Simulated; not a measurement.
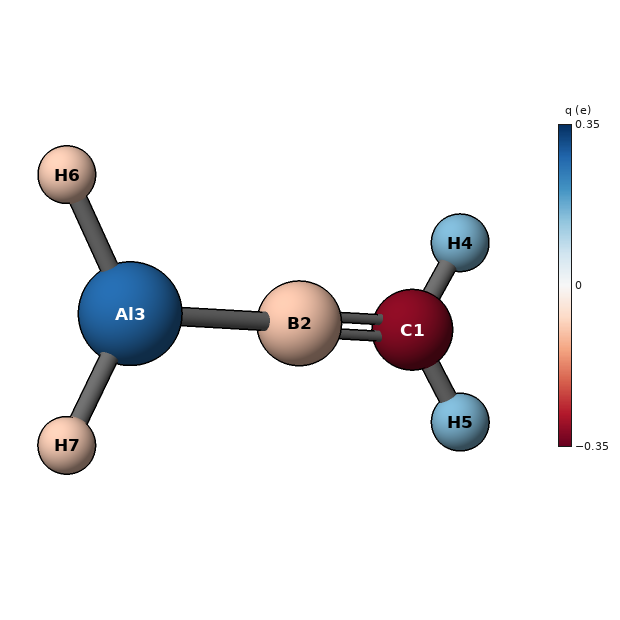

Atoms are coloured by their Mulliken charges. The geometry was computed by an optimisation with PBE0-D4/def2-TZVP. No frequency run is at hand to confirm it as a minimum. Level of theory: RKS PBE0-D4/def2-TZVP.

Q: Which atom carries the highest charge (most positive or least negative)?

A: Al3 (0.27 e).

Q: And the lowest?

A: C1 (−0.31 e).

Give the Mulliken charges atom by atom.

```tsv
atom	value (e)
C1	−0.31
B2	−0.09
Al3	0.27
H4	0.16
H5	0.16
H6	−0.09
H7	−0.09
```

Mulliken values depend strongly on the basis set and can even reverse the polarity of a bond.

Time and hardware: the PBE0-D4/def2-TZVP relaxation behind this (7 atoms in its input) took 12 s of wall time on 2 threads of Arm Neoverse V2. The host was shared, so the time is rough. The program was a development build.
